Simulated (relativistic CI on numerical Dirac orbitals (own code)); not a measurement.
## Relativistic CI calculation, with input and output: Ni²⁺

- system: Ni²⁺.
- method: Dirac-Coulomb-Breit CI, KLI orbitals optimised for each configuration, model QED (radiative potential, 1s self-energy scaled to tabulated hydrogen-like ionisation energies), valence Slater integrals scaled by 0.7, multiplet model of photoemission in the sudden approximation in a parametric crystal field (relativistic CI on numerical Dirac orbitals, in-house)

## Input
```
atom Ni  Z=28  charge=2  electrons=26
nucleus A=58  rms_radius_fm=3.7757
hamiltonian dirac-coulomb  breit=on  qed=on  c_scale=1
orbitals kli  potential=per-configuration
slater_scale 0.7
correlation none
mixing on
configurations
  [Ar] 3d8
  [He] 2s2 2p5 3s2 3p6 3d8
end
photoemission 2p T=300 lorentz=0.7 gauss=0.6
crystal_field Oh 10Dq=26150
```

Hardware: 1 CPU thread, shared host.

The program writes its results to a structured record and prints no log; tables and figures of this report are taken from that record.

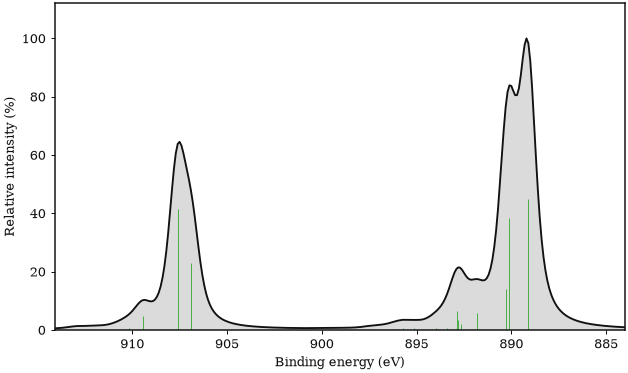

*2p photoemission of Ni²⁺, [Ar] 3d⁸, in a field of Oh symmetry with 10Dq = 26,150 cm⁻¹. Sticks are the strongest transitions, on a scale of their own. Multiplet model: relativistic Dirac–Coulomb–Breit theory, one configuration a step, Slater integrals scaled by 0.7, 300 K, Voigt broadening (Lorentzian 0.7 eV, Gaussian 0.6 eV full widths), computed with a radial Dirac CI code.*

The main maxima lie at 889.2 eV (100), 890.1 eV (84), 892.8 eV (21) and 907.5 eV (65), heights in % of the largest; the centroid is at 895.9 eV. The ground state has S = 1.00.

## Summary

| quantity | value |
| --- | --- |
| outcome | converged |

## Notes

Caveats: free-ion energies without screening by ligands, so binding energies differ from solids by tens of eV.
